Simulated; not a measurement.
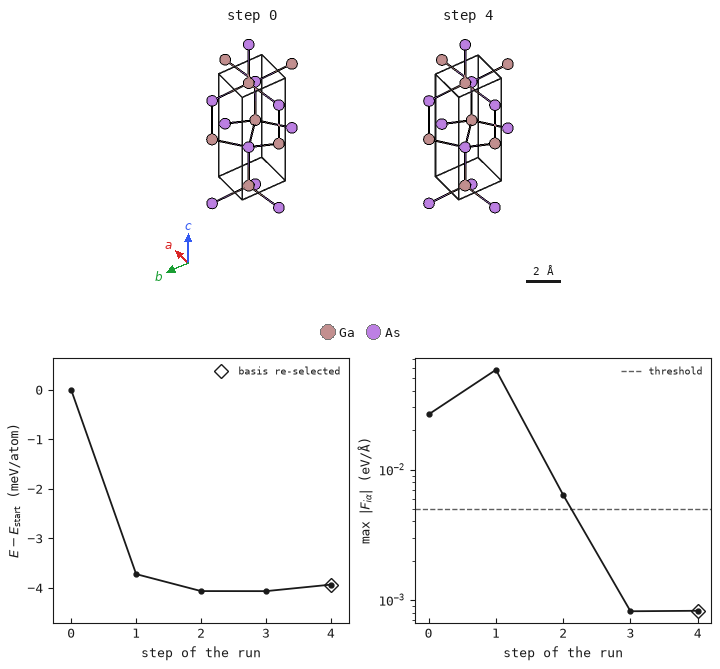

First and last geometry of a relaxation of solid GaAs (a generated structure, set up in P6_3mc), with the history of the run. The picture is a ball-and-stick view of the cell of the calculation, seen from a free direction.

The calculation used an electronic-structure code, DFT, PBE, PAW with the program's default frozen-core files, scalar-relativistic; changed: scf.mixing.algorithm = "broyden", scf.mixing.beta = 0.05, scf.mixing.ndim = 2.

The input:
```yaml
crystal:
  lattice:
    - [4.102322322, 0.0, 0.0]
    - [-2.051161161, 3.5527153454, 0.0]
    - [0.0, 0.0, 6.6867853849]
  atoms:
    - { symbol: Ga, position: [0.3333333333, 0.6666666667, 0.0] }
    - { symbol: Ga, position: [0.6666666667, 0.3333333333, 0.5] }
    - { symbol: As, position: [0.3333333333, 0.6666666667, 0.376] }
    - { symbol: As, position: [0.6666666667, 0.3333333333, 0.876] }
kpoints:
  mp_grid: { grid: [9, 9, 5] }
scf:
  occupations: { method: fermi_dirac, width: 0.05 }
  mixing: { algorithm: broyden, beta: 0.05, ndim: 2 }
hamiltonian:
  xc: pbe
  pseudopotentials: { kind: paw }
output:
  forces: true
  stress: true
relax:
  f_tol: 0.005
  max_steps: 80
  cell: {}
```

Launched with:
```bash
dft run input.yaml --threads 1 --pin off --max-ram 3072MiB --backend cpu --events-out ev --progress --plain --runs-dir out
```

Question: What do the curves and the structures tell?

Answer: It converged. The energy falls by 3.9 meV per atom in 3 accepted moves (4 points after the start). Largest force component: 0.027 eV/Å at the start, 0.00083 eV/Å at the end. Pressure: −1.53 GPa at the start and 0.00 GPa at the end. At 1 point the geometry stayed and the basis and grid were re-selected for the new cell (energy shift of 0.1 meV per atom at most each time). The largest moves relative to the cell, 0.006 Å, are those of Ga1, Ga2, As3 and As4. As4 goes along −c. By element the largest moves are As 0.006 Å, Ga 0.006 Å. The volume changes by −2.7 %, with a = b 4.102 → 4.050 Å (−1.3 %), c 6.687 → 6.675 Å (−0.2 %). Some distances before and after: Ga1–As4 2.509 → 2.485 Å, Ga1–As3 2.514 → 2.497 Å. The space group stays P6_3mc (No. 186). The run may lie on a higher electronic state than the lowest, so the end point isn't shown to be the ground-state structure. Cost: 95 s on 1 thread of Intel(R) Xeon(R) Platinum 8259CL CPU @ 2.50GHz (Skylake/Cascade Lake), with other jobs on the host, peak memory 0.59 GiB.
